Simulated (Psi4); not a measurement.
## Single-point calculation, with input and output: CH7BSi

CH7BSi, SMILES CB[SiH3], computed with MP2/6-311+G**, RHF (Psi4 1.11).

The geometry comes from this level: PBE0-D4/def2-TZVP.

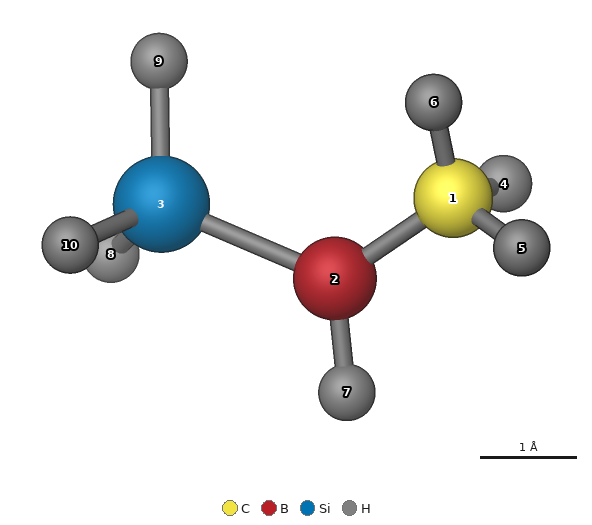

Figure 1. The structure (ball-and-stick view, seen at a tilt; atoms are numbered from 1 in the order of the input). Bond lengths as drawn: B–C 1.55 Å, B–H 1.20 Å, B–Si 2.02 Å, C–H 1.09 to 1.11 Å and H–Si 1.49 Å.

### Input file (ch7bsi.in)
```
memory 1.6 GB

molecule {
  0 1
  C     -1.087900     0.975000    -0.576900
  B      0.112000     0.000300    -0.689900
  Si     1.014100    -0.883100     0.884800
  H     -1.958400     0.307500    -0.716200
  H     -1.157900     1.712200    -1.380000
  H     -1.228600     1.454100     0.393400
  H      0.516800    -0.288200    -1.783700
  H      1.154200    -2.354100     0.685500
  H      0.324900    -0.654200     2.186700
  H      2.393700    -0.320800     0.999300
  symmetry c1
}

set basis 6-311+G**
set puream true
set scf_type direct
set num_frozen_docc 7
set ints_tolerance 0.0001
set maxiter 60

energy('mp2')
```

Launched with:
```bash
psi4 ch7bsi.in ch7bsi.out -n 1
```

### Log
```
Psi4 1.11 release

   => Loading Basis Set <=

    Name: 6-311+G**
    Role: ORBITAL
    Keyword: BASIS

         ---------------------------------------------------------
                                   SCF
                              RHF Reference
                        1 Threads,   1525 MiB Core
         ---------------------------------------------------------

  ==> Geometry <==

    Molecular point group: c1
    Full point group: C1

    Geometry (in Angstrom), charge = 0, multiplicity = 1:

       Center              X                  Y                   Z               Mass
    ------------   -----------------  -----------------  -----------------  -----------------
         C           -1.373813253429     1.201525082448    -0.759940887719    12.000000000000
         B           -0.173913253429     0.226825082448    -0.872940887719    11.009305360000
         SI           0.728186746571    -0.656574917552     0.701759112281    27.976926534650
         H           -2.244313253429     0.534025082448    -0.899240887719     1.007825032230
         H           -1.443813253429     1.938725082448    -1.563040887719     1.007825032230
         H           -1.514513253429     1.680625082448     0.210359112281     1.007825032230
         H            0.230886746571    -0.061674917552    -1.966740887719     1.007825032230
         H            0.868286746571    -2.127574917552     0.502459112281     1.007825032230
         H            0.038986746571    -0.427674917552     2.003659112281     1.007825032230
         H            2.107786746571    -0.094274917552     0.816259112281     1.007825032230

  Running in c1 symmetry.

  Rotational constants: A =      0.95029  B =      0.13796  C =      0.12858 [cm^-1]
  Rotational constants: A =  28488.96680  B =   4136.04444  C =   3854.61331 [MHz]
  Nuclear repulsion =   91.061328894876311

  Charge       = 0
  Multiplicity = 1
  Electrons    = 32
  Nalpha       = 16
  Nbeta        = 16

  ==> Algorithm <==

  SCF Algorithm Type is DIRECT.
  DIIS enabled.
  MOM disabled.
  Fractional occupation disabled.
  Guess Type is SAD.
  Energy threshold   = 1.00e-08
  Density threshold  = 1.00e-08
  Integral threshold = 1.00e-04

  ==> Primary Basis <==

  Basis Set: 6-311+G**
    Blend: 6-311+G**
    Number of shells: 62
    Number of basis functions: 116
    Number of Cartesian functions: 119
    Spherical Harmonics?: true
    Max angular momentum: 2

   => Loading Basis Set <=

    Name: (6-311+G** AUX)
    Role: JKFIT
    Keyword: DF_BASIS_SCF

  Starting with a DF guess...

  ==> Integral Setup <==

  DFHelper Memory: AOs need 0.053 GiB; user supplied 1.118 GiB.
  SCF_SUBTYPE=INCORE selected. In-core MEM_DF algorithm will be used.
  Using in-core AOs.

  ==> MemDFJK: Density-Fitted J/K Matrices <==

    J tasked:                   Yes
    K tasked:                   Yes
    wK tasked:                   No
    Memory [MiB]:              1144
    Algorithm:                 Core
    Schwarz Cutoff:           1E-04
    Mask sparsity (%):      15.5172
    Fitting Condition:        1E-10

   => Auxiliary Basis Set <=

  Basis Set: (6-311+G** AUX)
    Blend: HEAVY-AUG-CC-PVTZ-JKFIT
    Number of shells: 172
    Number of basis functions: 564
    Number of Cartesian functions: 687
    Spherical Harmonics?: true
    Max angular momentum: 4

  Minimum eigenvalue in the overlap matrix is 3.3985088403E-04.
  Reciprocal condition number of the overlap matrix is 3.9896636381E-05.
    Using symmetric orthogonalization.

  ==> Pre-Iterations <==

  SCF Guess: Superposition of Atomic Densities via on-the-fly atomic UHF (no occupation information).

   -------------------------
    Irrep   Nso     Nmo
   -------------------------
     A        116     116
   -------------------------
    Total     116     116
   -------------------------

  ==> Iterations <==

                           Total Energy        Delta E     RMS |[F,P]|

   @DF-RHF iter SAD:  -354.62675820570848   -3.54627e+02   0.00000e+00
   @DF-RHF iter   1:  -355.42812106043840   -8.01363e-01   3.75650e-03 ADIIS/DIIS
   @DF-RHF iter   2:  -355.53455525020377   -1.06434e-01   1.53735e-03 ADIIS/DIIS
   @DF-RHF iter   3:  -355.55276399772561   -1.82087e-02   3.13246e-04 ADIIS/DIIS
   @DF-RHF iter   4:  -355.55483377814335   -2.06978e-03   7.44375e-05 DIIS
   @DF-RHF iter   5:  -355.55491709975922   -8.33216e-05   1.72105e-05 DIIS
   @DF-RHF iter   6:  -355.55492371377613   -6.61402e-06   3.26699e-06 DIIS
   @DF-RHF iter   7:  -355.55492397246212   -2.58686e-07   8.00398e-07 DIIS
   @DF-RHF iter   8:  -355.55492398827431   -1.58122e-08   2.44031e-07 DIIS
   @DF-RHF iter   9:  -355.55492399000002   -1.72571e-09   9.21136e-08 DIIS
   @DF-RHF iter  10:  -355.55492399034165   -3.41629e-10   3.35851e-08 DIIS
   @DF-RHF iter  11:  -355.55492399039758   -5.59339e-11   7.14304e-09 DIIS

  DF guess converged.

  ==> DirectJK: Integral-Direct J/K Matrices <==

    J tasked:                  Yes
    K tasked:                  Yes
    wK tasked:                  No
    Integrals threads:           1
    Screening Type:           CSAM
    Screening Cutoff:        1E-04
    Incremental Fock:           No

   @RHF iter  12:  -355.55415541327170   -3.55554e+02   4.63367e-04 ADIIS/DIIS
   @RHF iter  13:  -355.55492200200149   -7.66589e-04   3.72641e-05 DIIS
   @RHF iter  14:  -355.55493701177875   -1.50098e-05   6.11667e-06 DIIS
   @RHF iter  15:  -355.55493755247079   -5.40692e-07   7.21583e-07 DIIS
   @RHF iter  16:  -355.55493756195398   -9.48319e-09   1.88073e-07 DIIS
   @RHF iter  17:  -355.55493756240952   -4.55543e-10   5.37079e-08 DIIS
   @RHF iter  18:  -355.55493756247449   -6.49720e-11   1.58495e-08 DIIS
   @RHF iter  19:  -355.55493756248052   -6.02540e-12   6.00204e-09 DIIS
  Energy and wave function converged.

  ==> Post-Iterations <==

    Orbital Energies [Eh]
    ---------------------

    Doubly Occupied:

       1A    -68.756968     2A    -11.206901     3A     -7.606197
       4A     -6.105454     5A     -4.212369     6A     -4.212192
       7A     -4.211865     8A     -0.961010     9A     -0.731070
      10A     -0.633296    11A     -0.569830    12A     -0.551705
      13A     -0.491981    14A     -0.472392    15A     -0.459476
      16A     -0.399001

    Virtual:

      17A      0.042883    18A      0.053666    19A      0.067830
      20A      0.075323    21A      0.090869    22A      0.095866
      23A      0.102825    24A      0.111182    25A      0.116969
      26A      0.131298    27A      0.140285    28A      0.152710
      29A      0.176966    30A      0.198423    31A      0.205494
      32A      0.221196    33A      0.264572    34A      0.285664
      35A      0.297825    36A      0.324404    37A      0.368443
      38A      0.382895    39A      0.385098    40A      0.405058
      41A      0.441258    42A      0.496232    43A      0.523454
      44A      0.528330    45A      0.553288    46A      0.562048
      47A      0.575956    48A      0.605938    49A      0.616270
      50A      0.670185    51A      0.708375    52A      0.742168
      53A      0.781804    54A      0.817383    55A      0.831786
      56A      0.846438    57A      0.893804    58A      0.912027
      59A      1.000247    60A      1.024620    61A      1.082808
      62A      1.098210    63A      1.131128    64A      1.181931
      65A      1.284567    66A      1.421659    67A      1.449379
      68A      1.465815    69A      1.497327    70A      1.543991
      71A      1.547748    72A      1.580773    73A      1.585866
      74A      1.713765    75A      1.719914    76A      1.722916
      77A      1.833533    78A      1.848224    79A      1.879947
      80A      1.892797    81A      1.907536    82A      1.932751
      83A      1.986353    84A      2.071328    85A      2.080196
      86A      2.172390    87A      2.217808    88A      2.267799
      89A      2.354553    90A      2.382660    91A      2.419456
      92A      2.430835    93A      2.524684    94A      2.588198
      95A      2.649050    96A      2.766489    97A      2.784756
      98A      2.851102    99A      2.874681   100A      2.931314
     101A      2.944445   102A      2.970697   103A      3.043767
     104A      3.063589   105A      3.094873   106A      3.191082
     107A      3.986879   108A      4.194346   109A      4.229928
     110A      6.161791   111A     12.323395   112A     12.337176
     113A     12.343803   114A     15.388608   115A     25.141415
     116A    143.957283

    Final Occupation by Irrep:
              A
    DOCC [    16 ]
    NA   [    16 ]
    NB   [    16 ]

  @RHF Final Energy:  -355.55493756248052

   => Energetics <=

    Nuclear Repulsion Energy =             91.0613288948763113
    One-Electron Energy =                -670.0691196174482229
    Two-Electron Energy =                 223.4528531600914221
    Total Energy =                       -355.5549375624805180

Computation Completed

Properties will be evaluated at   0.000000,   0.000000,   0.000000 [a0]

Properties computed using the SCF density matrix

 Multipole Moments:

 ------------------------------------------------------------------------------------
     Multipole            Electronic (a.u.)      Nuclear  (a.u.)        Total (a.u.)
 ------------------------------------------------------------------------------------

 L = 1.  Multiply by 2.5417464519 to convert [e a0] to [Debye]
 Dipole X            :          1.3220897           -1.6526111           -0.3305214
 Dipole Y            :         -0.9090845            1.1213685            0.2122840
 Dipole Z            :         -0.2203779            0.0075430           -0.2128349
 Magnitude           :                                                    0.4467746

 ------------------------------------------------------------------------------------

	total time  =         12 seconds =       0.20 minutes

  //>>>>>>>>>>>>>>>>>>>>>>>>>>>>>>>>>>>//
  //               DFMP2               //
  //<<<<<<<<<<<<<<<<<<<<<<<<<<<<<<<<<<<//

   => Loading Basis Set <=

    Name: (6-311+G** AUX)
    Role: RIFIT
    Keyword: DF_BASIS_MP2

	 --------------------------------------------------------
	                          DF-MP2
	      2nd-Order Density-Fitted Moller-Plesset Theory
	              RMP2 Wavefunction,   1 Threads

	 --------------------------------------------------------

   => Auxiliary Basis Set <=

  Basis Set: (6-311+G** AUX)
    Blend: HEAVY-AUG-CC-PVTZ-RI
    Number of shells: 163
    Number of basis functions: 569
    Number of Cartesian functions: 708
    Spherical Harmonics?: true
    Max angular momentum: 4

	 --------------------------------------------------------
	                 NBF =   116, NAUX =   569
	 --------------------------------------------------------
	   CLASS    FOCC     OCC    AOCC    AVIR     VIR    FVIR
	   PAIRS       7      16       9     100     100       0
	 --------------------------------------------------------

	-----------------------------------------------------------
	 ==================> DF-MP2 Energies <====================
	-----------------------------------------------------------
	 Reference Energy          =    -355.5549375624805180 [Eh]
	 Singles Energy            =      -0.0000000000000000 [Eh]
	 Same-Spin Energy          =      -0.0630610766055702 [Eh]
	 Opposite-Spin Energy      =      -0.2872128736470083 [Eh]
	 Correlation Energy        =      -0.3502739502525785 [Eh]
	 Total Energy              =    -355.9052115127331035 [Eh]
	-----------------------------------------------------------
	 ================> DF-SCS-MP2 Energies <==================
	-----------------------------------------------------------
	 SCS Same-Spin Scale       =       0.3333333333333333 [-]
	 SCS Opposite-Spin Scale   =       1.2000000000000000 [-]
	 SCS Same-Spin Energy      =      -0.0210203588685234 [Eh]
	 SCS Opposite-Spin Energy  =      -0.3446554483764100 [Eh]
	 SCS Correlation Energy    =      -0.3656758072449334 [Eh]
	 SCS Total Energy          =    -355.9206133697254586 [Eh]
	-----------------------------------------------------------

	total time  =          0 seconds =       0.00 minutes

    Psi4 run time: 0:00:11.75
```

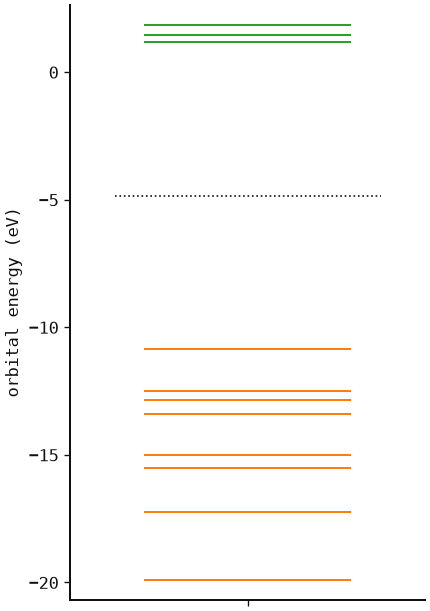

Figure 2. Orbital energies near the frontier (SCF reference); the dotted line parts filled from empty levels, and levels within 0.02 eV of each other stand side by side. Highest filled −10.86 eV, lowest empty 1.17 eV, 12.03 eV apart.

### Summary

```tsv
quantity	value
outcome	converged
total energy	−355.905212 hartree
SCF energy	−355.554938 hartree
MP2 energy	−355.905212 hartree
correlation energy	−0.350274 hartree
basis functions	116
HOMO of the SCF reference	−10.86 eV
LUMO of the SCF reference	1.17 eV
hardware	1 thread of Intel Xeon @ 2.50GHz (Skylake/Cascade Lake), 16 GiB of memory available, shared host
wall time	13 s
peak memory	0.26 GiB
```

### Notes

These settings are looser than, or depart from, a standard set-up, so the numbers are not reference values for this system.
